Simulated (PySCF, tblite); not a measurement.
# CH2Br2: deprotonation

Wanted: deprotonation for CH2Br2 (`BrCBr`).

Computed with tblite 0.8.0 and PySCF 2.14.0 and routines of our own; the level stands in each step. Atoms count from 0.

### 1 The starting structure

5 atoms, charge 0, multiplicity 1; geometry from: start built from the parent or by distance geometry.

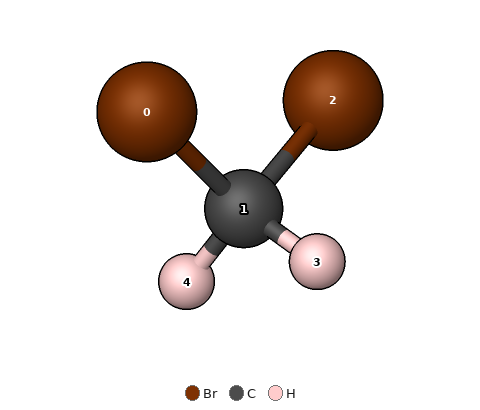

The starting geometry (bromine brown, carbon dark grey, hydrogen pink).

### 2 Relaxing the molecule with GFN2-xTB

Job settings and geometry (Å):

```
{"job": {"kind": "relax", "xc": "GFN2-xTB", "basis": "xTB"}, "charge": 0, "multiplicity": 1}
Br    -1.554000     0.931200    -0.017900
C     -0.009900    -0.163500    -0.035500
Br     1.615600     0.898900    -0.017900
H     -0.008700    -0.773300     0.895700
H     -0.025800    -0.887700    -0.858700
```

On the command line:

```sh
$ OMP_NUM_THREADS=1 python redox_run.py task.json out
```

This one command runs all jobs of the session in turn.

What it wrote:

```text
step      E/eV     max force
  0    -307.68490    1.424
  1    -307.71413    0.460
  2    -307.72450    0.409
  3    -307.73199    0.335
  4    -307.73727    0.250
  5    -307.73915    0.165
  6    -307.74058    0.113
  7    -307.74122    0.093
  8    -307.74152    0.059
  9    -307.74171    0.052
 10    -307.74187    0.051
 11    -307.74197    0.032
 12    -307.74200    0.015
 13    -307.74201    0.014
 14    -307.74202    0.016
 15    -307.74203    0.013
 16    -307.74203    0.006
```

Along the way:

| step | energy from step 0 (eV) | largest force (eV/Å) |
| --- | --- | --- |
| 0 | 0.0000 | 1.4242 |
| 1 | -0.0292 | 0.4599 |
| 2 | -0.0396 | 0.4090 |
| 3 | -0.0471 | 0.3351 |
| 4 | -0.0524 | 0.2496 |
| 5 | -0.0542 | 0.1645 |
| 6 | -0.0557 | 0.1130 |
| 7 | -0.0563 | 0.0931 |
| 8 | -0.0566 | 0.0592 |
| 9 | -0.0568 | 0.0524 |
| 10 | -0.0570 | 0.0510 |
| 11 | -0.0571 | 0.0317 |
| 12 | -0.0571 | 0.0147 |
| 13 | -0.0571 | 0.0143 |
| 14 | -0.0571 | 0.0162 |
| 15 | -0.0571 | 0.0128 |
| 16 | -0.0571 | 0.0058 |

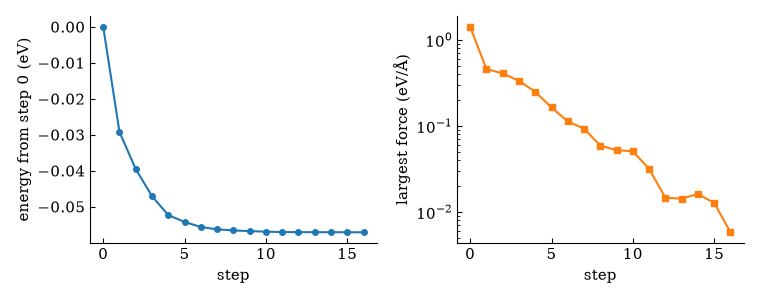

Energy and force, step by step.

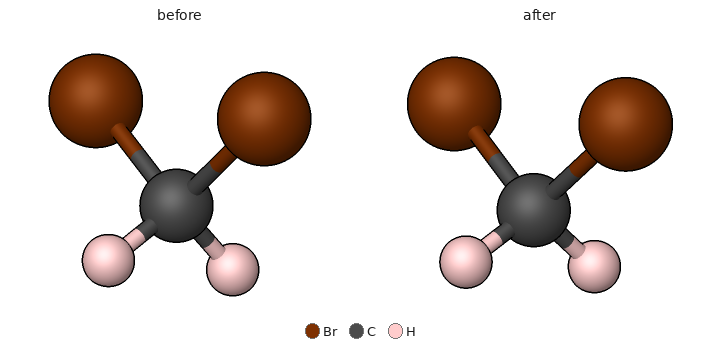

The geometry before (left) and after (right).

Close pairs (by a distance rule), those that changed most:

| bond | before (Å) | after (Å) | change (Å) |
| --- | --- | --- | --- |
| Br0–C1 | 1.893 | 1.939 | +0.046 |
| C1–H3 | 1.113 | 1.088 | -0.025 |
| C1–H4 | 1.097 | 1.088 | -0.009 |
| C1–Br2 | 1.942 | 1.939 | -0.003 |

The final coordinates are the input of the step that follows.

### 3 Harmonic vibrations with GFN2-xTB

Job settings and geometry (Å):

```
{"job": {"kind": "ir", "xc": "GFN2-xTB", "basis": "xTB"}, "charge": 0, "multiplicity": 1}
Br    -1.591707     0.919794    -0.034347
C      0.000208    -0.186866    -0.000409
Br     1.628909     0.865000    -0.040820
H     -0.007829    -0.765153     0.921030
H     -0.012337    -0.827071    -0.879825
```

What it wrote:

```text
mode    cm-1     km/mol
  1     151.3      6.11
  2     549.1     36.23
  3     551.7      6.53
  4     806.5      0.01
  5    1105.6      0.01
  6    1176.7    249.92
  7    1375.2      0.71
  8    2994.6      0.77
  9    3007.5      1.90
ZPE 70.090  H(298)-E 83.019  G(298)-E -5.032 kJ/mol  S 295.32 J/(mol K)
```

Which atoms move in the most intense modes:

| cm⁻¹ | km/mol | atoms |
| --- | --- | --- |
| 151 | 6.1 | Br2 47 %, Br0 47 % |
| 549 | 36.2 | C1 81 % |
| 552 | 6.5 | C1 76 % |
| 1177 | 249.9 | H3 45 %, H4 45 % |
| 1375 | 0.7 | H3 47 %, H4 47 % |
| 2995 | 0.8 | H3 50 %, H4 46 % |
| 3008 | 1.9 | H4 47 %, H3 43 % |

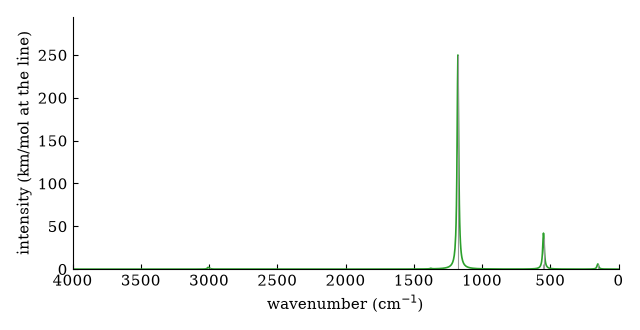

The infrared spectrum from these modes, unscaled. Lines are broadened to a width of 14 cm⁻¹ (Lorentzian).

### 4 Relaxing the molecule at PBE0-D3(BJ)/ma-def2-SVP

Job settings and geometry (Å):

```
{"job": {"xc": "PBE0", "basis": "ma-def2-SVP", "d3": "d3bj", "grid": 1, "kind": "geom"}, "charge": 0, "multiplicity": 1}
Br    -1.591707     0.919794    -0.034347
C      0.000208    -0.186866    -0.000409
Br     1.628909     0.865000    -0.040820
H     -0.007829    -0.765153     0.921030
H     -0.012337    -0.827071    -0.879825
```

What it wrote:

```text
step   0  E = -5186.32549264  max force = 0.012574
step   1  E = -5186.32240966  max force = 0.034654
step   2  E = -5186.32479232  max force = 0.017023
step   3  E = -5186.32579931  max force = 0.002271
step   4  E = -5186.32582407  max force = 0.000336
step   5  E = -5186.32582476  max force = 0.000080
optimisation converged
```

It took 21 s on 1 thread of Arm Neoverse V1, shared host.

The steps of the relaxation: (the energy doesn't fall at every step)

| step | energy from step 0 (eV) | largest force component (eV/Å) |
| --- | --- | --- |
| 0 | 0.0000 | 0.6466 |
| 1 | 0.0839 | 1.7820 |
| 2 | 0.0191 | 0.8754 |
| 3 | -0.0083 | 0.1168 |
| 4 | -0.0090 | 0.0173 |
| 5 | -0.0090 | 0.0041 |

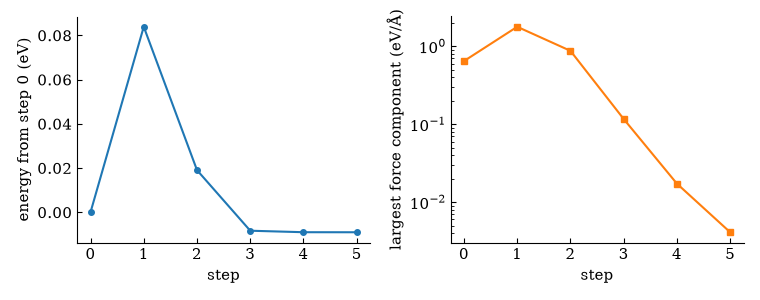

Energy and force, step by step.

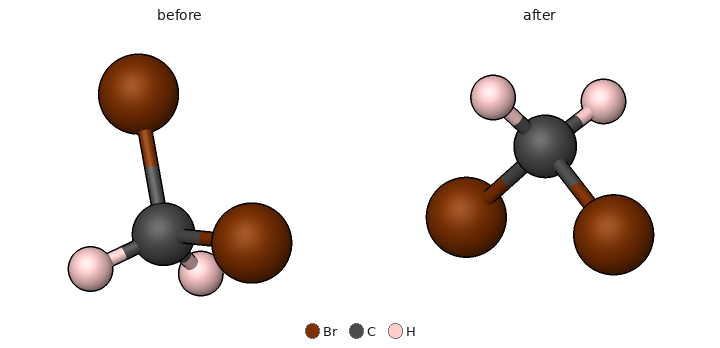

The geometry before (left) and after (right).

Close pairs (by a distance rule), those that changed most:

| bond | before (Å) | after (Å) | change (Å) |
| --- | --- | --- | --- |
| C1–Br2 | 1.939 | 1.924 | -0.016 |
| Br0–C1 | 1.939 | 1.923 | -0.016 |
| C1–H4 | 1.088 | 1.094 | +0.006 |
| C1–H3 | 1.088 | 1.094 | +0.006 |

The next job starts from the end point, and lists it.

| at the end point | value |
| --- | --- |
| point group (found at 0.08 Å tolerance) | C2v |
| rotational constants (GHz, main isotopes) | 26.784, 1.224, 1.179 |
| dipole moment (D) | 1.57 |

### 5 Harmonic vibrations (CH₂Br₂): PBE0-D3(BJ)/ma-def2-SVP

Job settings and geometry (Å):

```
{"job": {"xc": "PBE0", "basis": "ma-def2-SVP", "d3": "d3bj", "grid": 2, "kind": "hessian"}, "charge": 0, "multiplicity": 1}
Br     1.835292     0.122206    -0.025353
C     -0.087923     0.146401    -0.011028
Br    -0.895669    -1.598162     0.052140
H     -0.409323     0.696714     0.878190
H     -0.423507     0.637766    -0.929067
```

What it wrote:

```text
coarse grid: 24792 points
cycle   1  E = -5186.3093677517  dE = -1.964e+00  |g| = 2.538e-01  |ddm| = 2.307e+00
cycle   2  E = -5186.2895527525  dE =  1.981e-02  |g| = 3.651e-01  |ddm| = 5.957e-01
cycle   3  E = -5186.3254170145  dE = -3.586e-02  |g| = 5.158e-02  |ddm| = 3.794e-01
cycle   4  E = -5186.3258182786  dE = -4.013e-04  |g| = 6.912e-03  |ddm| = 4.023e-02
cycle   5  E = -5186.3258242228  dE = -5.944e-06  |g| = 1.582e-03  |ddm| = 9.221e-03
final grid: 48104 points
cycle   6  E = -5186.3257923656  dE = -2.376e-07  |g| = 1.455e-03  |ddm| = 3.919e-03
cycle   7  E = -5186.3257924138  dE = -4.824e-08  |g| = 1.341e-03  |ddm| = 2.662e-03
cycle   8  E = -5186.3257926561  dE = -2.423e-07  |g| = 2.091e-04  |ddm| = 1.204e-03
cycle   9  E = -5186.3257926675  dE = -1.143e-08  |g| = 2.284e-05  |ddm| = 2.234e-04
cycle  10  E = -5186.3257926676  dE = -1.219e-10  |g| = 2.771e-06  |ddm| = 3.496e-05
cycle  11  E = -5186.3257926676  dE = -1.182e-11  |g| = 1.049e-06  |ddm| = 7.033e-06
converged SCF energy = -5186.3257926676

mode    cm-1
  1     175.4
  2     597.4
  3     668.8
  4     814.7
  5    1116.1
  6    1216.0
  7    1414.7
  8    3151.8
  9    3251.9
ZPE 74.208  H(298)-E 86.771  G(298)-E -0.529 kJ/mol  S 292.81 J/(mol K)
```

Wall time 60 s (1 thread of Arm Neoverse V1, shared host); peak memory 1.2 GiB.

Zero-point energy 74.21 kJ/mol (xTB gave 70.09).

### 6 Single point (CH2Br2): wB97X-D3(BJ)/ma-def2-TZVP

Geometry: PBE0-D3(BJ)/ma-def2-SVP.

Job settings and geometry (Å):

```
{"job": {"kind": "sp", "xc": "wB97X", "basis": "ma-def2-TZVP", "d3": "d3bj", "grid": 2}, "charge": 0, "multiplicity": 1}
Br     1.835292     0.122206    -0.025353
C     -0.087923     0.146401    -0.011028
Br    -0.895669    -1.598162     0.052140
H     -0.409323     0.696714     0.878190
H     -0.423507     0.637766    -0.929067
```

What it wrote:

```text
coarse grid: 24792 points
cycle   1  E = -5187.4168480287  dE = -1.883e+00  |g| = 5.395e-01  |ddm| = 1.816e+00
cycle   2  E = -5187.4202487679  dE = -3.401e-03  |g| = 5.243e-01  |ddm| = 6.489e-01
cycle   3  E = -5187.4811701955  dE = -6.092e-02  |g| = 6.921e-02  |ddm| = 3.170e-01
cycle   4  E = -5187.4818199740  dE = -6.498e-04  |g| = 2.293e-02  |ddm| = 4.849e-02
cycle   5  E = -5187.4819668612  dE = -1.469e-04  |g| = 3.699e-03  |ddm| = 2.612e-02
cycle   6  E = -5187.4819783702  dE = -1.151e-05  |g| = 1.231e-03  |ddm| = 1.028e-02
cycle   7  E = -5187.4819792978  dE = -9.275e-07  |g| = 3.222e-04  |ddm| = 3.168e-03
final grid: 48104 points
cycle   8  E = -5187.4819686244  dE = -6.204e-08  |g| = 1.627e-04  |ddm| = 7.056e-04
cycle   9  E = -5187.4819686362  dE = -1.181e-08  |g| = 1.239e-04  |ddm| = 3.458e-04
cycle  10  E = -5187.4819686404  dE = -4.201e-09  |g| = 3.203e-05  |ddm| = 8.937e-05
converged SCF energy = -5187.4819686404
```

Wall time 4.7 s (1 thread of Arm Neoverse V1, shared host); peak memory 0.57 GiB.

### 7 Optimising the geometry with GFN2-xTB

This step treats CHBr₂−, `Br[CH-]Br`.

Job settings and geometry (Å):

```
{"job": {"kind": "relax", "xc": "GFN2-xTB", "basis": "xTB"}, "charge": -1, "multiplicity": 1}
Br     1.851500     0.116100    -0.030600
C     -0.098700     0.155100    -0.034000
Br    -0.878200    -1.605800     0.055300
H     -0.426000     0.652400    -0.949700
```

What it wrote:

```text
step      E/eV     max force
  0    -299.08634    1.977
  1    -299.15982    1.534
  2    -299.26323    0.608
  3    -299.26974    0.410
  4    -299.27710    0.234
  5    -299.27885    0.192
  6    -299.28027    0.039
  7    -299.28031    0.013
  8    -299.28032    0.012
  9    -299.28033    0.012
 10    -299.28034    0.012
 11    -299.28035    0.007
```

Step by step:

| step | energy from step 0 (eV) | largest force (eV/Å) |
| --- | --- | --- |
| 0 | 0.0000 | 1.9771 |
| 1 | -0.0735 | 1.5340 |
| 2 | -0.1769 | 0.6083 |
| 3 | -0.1834 | 0.4099 |
| 4 | -0.1908 | 0.2340 |
| 5 | -0.1925 | 0.1917 |
| 6 | -0.1939 | 0.0385 |
| 7 | -0.1940 | 0.0128 |
| 8 | -0.1940 | 0.0122 |
| 9 | -0.1940 | 0.0120 |
| 10 | -0.1940 | 0.0124 |
| 11 | -0.1940 | 0.0067 |

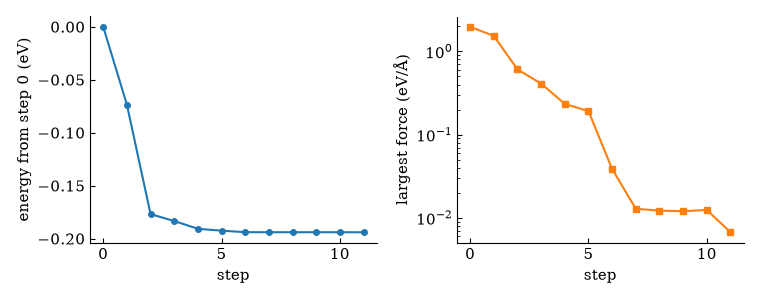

Energy and largest force along the relaxation.

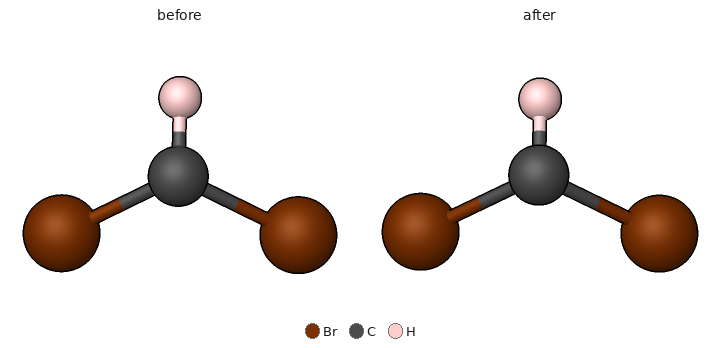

Before and after, at one scale.

Distances of close pairs at the start and the end, largest changes first:

| bond | before (Å) | after (Å) | change (Å) |
| --- | --- | --- | --- |
| C1–Br2 | 1.928 | 2.021 | +0.093 |
| Br0–C1 | 1.951 | 2.022 | +0.071 |
| C1–H3 | 1.092 | 1.116 | +0.024 |

The next job starts from the end point, and lists it.

### 8 Harmonic vibrations with GFN2-xTB

Job settings and geometry (Å):

```
{"job": {"kind": "ir", "xc": "GFN2-xTB", "basis": "xTB"}, "charge": -1, "multiplicity": 1}
Br     1.868529     0.106969    -0.064795
C     -0.144505     0.249622     0.059305
Br    -0.882135    -1.631793     0.019671
H     -0.393228     0.592959    -0.973197
```

What it wrote:

```text
mode    cm-1     km/mol
  1     145.0      0.40
  2     443.7      5.57
  3     489.5      2.14
  4     998.2      0.29
  5    1208.5     89.39
  6    2678.9     94.05
ZPE 35.672  H(298)-E 48.755  G(298)-E -41.368 kJ/mol  S 302.28 J/(mol K)
```

The strongest bands and the atoms that carry them (share of the mass-weighted mode):

| cm⁻¹ | km/mol | atoms |
| --- | --- | --- |
| 145 | 0.4 | Br0 48 %, Br2 48 % |
| 444 | 5.6 | C1 85 % |
| 490 | 2.1 | C1 86 % |
| 998 | 0.3 | H3 87 %, C1 12 % |
| 1208 | 89.4 | H3 95 % |
| 2679 | 94.0 | H3 93 % |

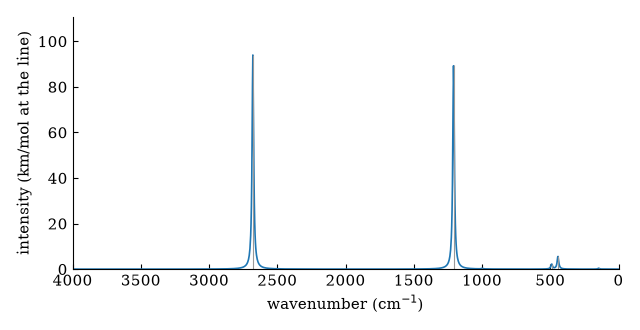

The infrared spectrum from these modes, unscaled. Lines are broadened to a width of 14 cm⁻¹ (Lorentzian).

### 9 Optimising the geometry at PBE0-D3(BJ)/ma-def2-SVP

This step treats CHBr2−, `Br[CH-]Br`.

Job settings and geometry (Å):

```
{"job": {"xc": "PBE0", "basis": "ma-def2-SVP", "d3": "d3bj", "grid": 1, "kind": "geom"}, "charge": -1, "multiplicity": 1}
Br     1.868529     0.106969    -0.064795
C     -0.144505     0.249622     0.059305
Br    -0.882135    -1.631793     0.019671
H     -0.393228     0.592959    -0.973197
```

What it wrote:

```text
step   0  E = -5185.72070533  max force = 0.008660
step   1  E = -5185.72166919  max force = 0.002357
step   2  E = -5185.72172425  max force = 0.000325
step   3  E = -5185.72172453  max force = 0.000040
optimisation converged
```

It took 12 s on 1 thread of Arm Neoverse V1, shared host.

Step by step:

| step | energy from step 0 (eV) | largest force component (eV/Å) |
| --- | --- | --- |
| 0 | 0.0000 | 0.4453 |
| 1 | -0.0262 | 0.1212 |
| 2 | -0.0277 | 0.0167 |
| 3 | -0.0277 | 0.0021 |

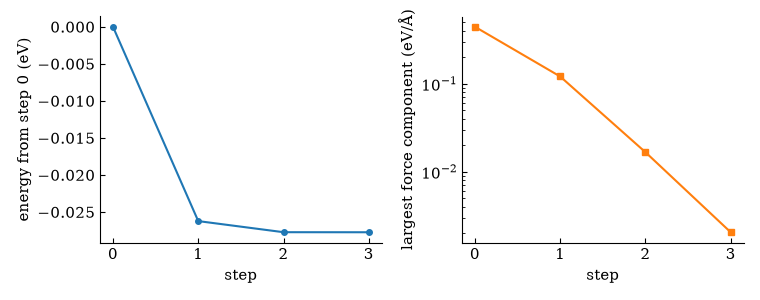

Energy and force, step by step.

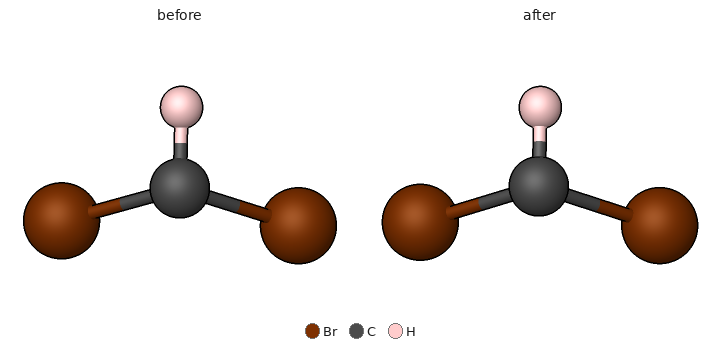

The geometry before (left) and after (right).

Distances of close pairs at the start and the end, largest changes first:

| bond | before (Å) | after (Å) | change (Å) |
| --- | --- | --- | --- |
| C1–Br2 | 2.021 | 2.059 | +0.038 |
| Br0–C1 | 2.022 | 2.059 | +0.037 |
| C1–H3 | 1.116 | 1.114 | -0.003 |

The next job starts from the end point, and lists it.

| at the end point | value |
| --- | --- |
| point group (found at 0.08 Å tolerance) | Cs |
| rotational constants (GHz, main isotopes) | 25.066, 1.180, 1.132 |

### 10 Harmonic vibrations (CHBr₂−): PBE0-D3(BJ)/ma-def2-SVP

Job settings and geometry (Å):

```
{"job": {"xc": "PBE0", "basis": "ma-def2-SVP", "d3": "d3bj", "grid": 2, "kind": "hessian"}, "charge": -1, "multiplicity": 1}
Br     1.871835     0.151835    -0.046800
C     -0.179550     0.294937     0.061021
Br    -0.887771    -1.638547     0.043392
H     -0.351485     0.505741    -1.018813
```

What it wrote:

```text
coarse grid: 22320 points
cycle   1  E = -5185.7017383625  dE = -2.225e+00  |g| = 2.223e-01  |ddm| = 2.096e+00
cycle   2  E = -5185.7149235022  dE = -1.319e-02  |g| = 1.461e-01  |ddm| = 8.158e-01
cycle   3  E = -5185.7208043663  dE = -5.881e-03  |g| = 7.066e-02  |ddm| = 3.244e-01
cycle   4  E = -5185.7215782622  dE = -7.739e-04  |g| = 2.182e-02  |ddm| = 9.508e-02
cycle   5  E = -5185.7217135096  dE = -1.352e-04  |g| = 5.737e-03  |ddm| = 3.315e-02
cycle   6  E = -5185.7217242348  dE = -1.073e-05  |g| = 8.069e-04  |ddm| = 1.134e-02
cycle   7  E = -5185.7217245034  dE = -2.686e-07  |g| = 2.189e-04  |ddm| = 2.117e-03
final grid: 42728 points
cycle   8  E = -5185.7216995213  dE = -8.434e-09  |g| = 2.435e-04  |ddm| = 1.341e-03
cycle   9  E = -5185.7216994952  dE =  2.610e-08  |g| = 3.930e-04  |ddm| = 9.672e-04
cycle  10  E = -5185.7216995388  dE = -4.355e-08  |g| = 5.351e-05  |ddm| = 5.525e-04
cycle  11  E = -5185.7216995397  dE = -9.222e-10  |g| = 7.087e-06  |ddm| = 1.159e-04
cycle  12  E = -5185.7216995397  dE = -2.728e-12  |g| = 3.387e-06  |ddm| = 3.138e-05
converged SCF energy = -5185.7216995397

mode    cm-1
  1     142.2
  2     426.0
  3     450.0
  4     949.8
  5    1128.9
  6    2980.8
ZPE 36.353  H(298)-E 49.610  G(298)-E -40.915 kJ/mol  S 303.62 J/(mol K)
```

Wall time 47 s (1 thread of Arm Neoverse V1, shared host); peak memory 1.1 GiB.

Zero-point energy 36.35 kJ/mol (xTB gave 35.67).

### 11 Single point (CHBr₂−): wB97X-D3(BJ)/ma-def2-TZVP

Geometry: PBE0-D3(BJ)/ma-def2-SVP.

Job settings and geometry (Å):

```
{"job": {"kind": "sp", "xc": "wB97X", "basis": "ma-def2-TZVP", "d3": "d3bj", "grid": 2}, "charge": -1, "multiplicity": 1}
Br     1.871835     0.151835    -0.046800
C     -0.179550     0.294937     0.061021
Br    -0.887771    -1.638547     0.043392
H     -0.351485     0.505741    -1.018813
```

What it wrote:

```text
coarse grid: 22320 points
cycle   1  E = -5186.8366562726  dE = -2.265e+00  |g| = 3.954e-01  |ddm| = 1.733e+00
cycle   2  E = -5186.8589965596  dE = -2.234e-02  |g| = 2.361e-01  |ddm| = 5.802e-01
cycle   3  E = -5186.8712243579  dE = -1.223e-02  |g| = 8.585e-02  |ddm| = 2.407e-01
cycle   4  E = -5186.8733150036  dE = -2.091e-03  |g| = 1.770e-02  |ddm| = 7.836e-02
cycle   5  E = -5186.8736115054  dE = -2.965e-04  |g| = 7.194e-03  |ddm| = 5.591e-02
cycle   6  E = -5186.8736844279  dE = -7.292e-05  |g| = 3.322e-03  |ddm| = 2.871e-02
cycle   7  E = -5186.8737055211  dE = -2.109e-05  |g| = 1.192e-03  |ddm| = 1.931e-02
cycle   8  E = -5186.8737077672  dE = -2.246e-06  |g| = 4.895e-04  |ddm| = 5.682e-03
final grid: 42728 points
cycle   9  E = -5186.8737089323  dE = -2.361e-07  |g| = 2.640e-04  |ddm| = 1.315e-03
cycle  10  E = -5186.8737090127  dE = -8.041e-08  |g| = 1.845e-04  |ddm| = 7.427e-04
cycle  11  E = -5186.8737090360  dE = -2.337e-08  |g| = 9.421e-05  |ddm| = 3.060e-04
cycle  12  E = -5186.8737090588  dE = -2.279e-08  |g| = 4.091e-05  |ddm| = 6.457e-04
cycle  13  E = -5186.8737090601  dE = -1.221e-09  |g| = 1.402e-05  |ddm| = 1.311e-04
converged SCF energy = -5186.8737090601
```

It took 4.8 s on 1 thread of Arm Neoverse V1, shared host; peak memory 0.53 GiB.

### 12 Single point (CH₂Br₂): wB97X-D3(BJ)/ma-def2-TZVP in water

Geometry: PBE0-D3(BJ)/ma-def2-SVP.

Job settings and geometry (Å):

```
{"job": {"kind": "sp", "xc": "wB97X", "basis": "ma-def2-TZVP", "d3": "d3bj", "grid": 2, "solvent": "water"}, "charge": 0, "multiplicity": 1}
Br     1.835292     0.122206    -0.025353
C     -0.087923     0.146401    -0.011028
Br    -0.895669    -1.598162     0.052140
H     -0.409323     0.696714     0.878190
H     -0.423507     0.637766    -0.929067
```

What it wrote:

```text
final grid: 48104 points
cycle   1  E = -5187.4872446894  dE = -6.814e-04  |g| = 1.421e-02  |ddm| = 9.497e-02
cycle   2  E = -5187.4873123094  dE = -6.762e-05  |g| = 1.007e-02  |ddm| = 3.444e-02
cycle   3  E = -5187.4873375098  dE = -2.520e-05  |g| = 2.928e-03  |ddm| = 9.664e-03
cycle   4  E = -5187.4873418314  dE = -4.322e-06  |g| = 5.725e-04  |ddm| = 8.159e-03
cycle   5  E = -5187.4873420680  dE = -2.365e-07  |g| = 8.630e-05  |ddm| = 2.230e-03
cycle   6  E = -5187.4873420739  dE = -5.987e-09  |g| = 2.391e-05  |ddm| = 2.293e-04
converged SCF energy = -5187.4873420739
```

Run time: 3.6 s. Hardware: 1 thread of Arm Neoverse V1, shared host; peak memory 0.61 GiB.

(Part 1 of 2 ends here.)
